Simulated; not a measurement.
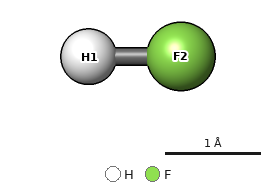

HF, before the relaxation. Style: ball-and-stick. Shown face on.

It is one of the separated reactants of a reaction.

Computed with an electronic-structure code, RKS PBE0-D4/def2-TZVP.

Input
```yaml
crystal:
  periodic: [false, false, false]
  atoms:
    - {symbol: H, position_ang: [-1.429968, 0.749978, 0.798701]}
    - {symbol: F, position_ang: [-1.560368, -0.201836, 0.945761]}
basis:
  gaussian: {orbitals: def2-TZVP}
hamiltonian: {xc: pbe0, dispersion: d4}
relax: {f_tol: 0.005, max_steps: 200}
```

Run as
```bash
dft run in.yaml --threads 8 --pin off --events-out ev --progress --plain --max-ram 19148MiB
```

Where does the relaxation end?

Answer. The largest moves after the best rigid fit, 0.026 Å, are those of H1 and F2. By element the largest moves are H 0.026 Å, F 0.026 Å. Some distances before and after: H1–F2 0.972 → 0.920 Å. Over 4 geometry steps the energy falls by 6.96 kJ/mol. Largest force component: 2.6 eV/Å at the start, under 0.0001 eV/Å at the end. Cost: 2.1 s on 8 threads of Intel Xeon @ 2.50GHz, with other jobs on the host.

Final geometry:

```xyz
2

H    -1.4334    0.7246    0.8026
F    -1.5569   -0.1765    0.9418
```
